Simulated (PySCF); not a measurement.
```yaml
atoms:
  - { symbol: C, position_ang: [-2.6833, 0.5835, 0.6139] }
  - { symbol: S, position_ang: [-1.5445, -0.2703, 1.7427] }
  - { symbol: Si, position_ang: [-0.0327, -0.8883, 0.3034] }
  - { symbol: Si, position_ang: [-1.0229, -2.2654, -1.2923] }
  - { symbol: Si, position_ang: [1.1470, 1.0261, -0.3409] }
  - { symbol: Si, position_ang: [3.1728, 1.4026, 0.7220] }
  - { symbol: H, position_ang: [-3.4842, 0.9948, 1.2199] }
  - { symbol: H, position_ang: [-3.0883, -0.1257, -0.1033] }
  - { symbol: H, position_ang: [-2.1597, 1.3848, 0.0990] }
  - { symbol: H, position_ang: [0.7944, -1.6786, 1.2247] }
  - { symbol: H, position_ang: [-2.0989, -3.1358, -0.8113] }
  - { symbol: H, position_ang: [0.0089, -3.1157, -1.8866] }
  - { symbol: H, position_ang: [-1.5982, -1.4578, -2.3747] }
  - { symbol: H, position_ang: [1.3320, 0.9118, -1.8003] }
  - { symbol: H, position_ang: [0.2782, 2.2124, -0.2199] }
  - { symbol: H, position_ang: [3.3224, 0.5424, 1.8974] }
  - { symbol: H, position_ang: [3.3575, 2.7844, 1.1705] }
  - { symbol: H, position_ang: [4.2909, 1.1011, -0.1757] }
```

Geometry: GFN2-xTB.

Theory: PySCF 2.14.0, CAM-B3LYP/def2-SVPD, SCF density, gas phase.

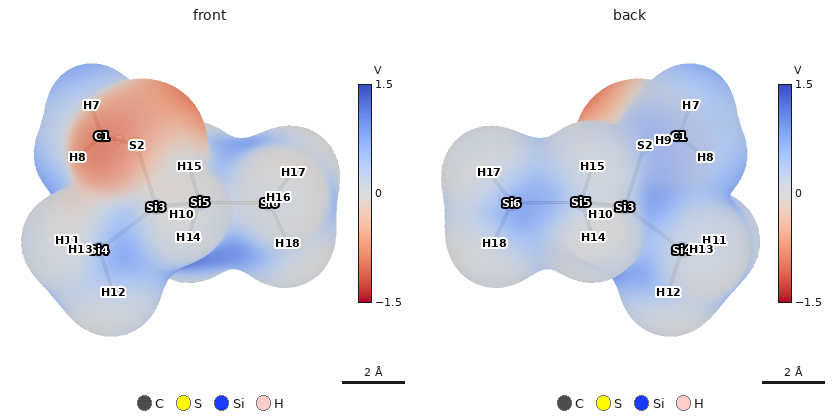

CH12SSi4. The electrostatic potential painted on the density surface at 0.001 e/bohr³, seen from the front and from behind; the colour scale runs from red (negative) to blue (positive).

**Where is the surface potential most negative and most positive?**

The most negative region (about −0.9 V) lies over S2, the most positive (about +1.0 V) over Si3, Si5 and Si6.

The TDDFT CAM-B3LYP/def2-SVPD run behind this (18 atoms in its input) took 72 s of wall time on one thread of Arm Neoverse V2, with a peak memory of 1.2 GiB. The host was shared, so the time is rough.
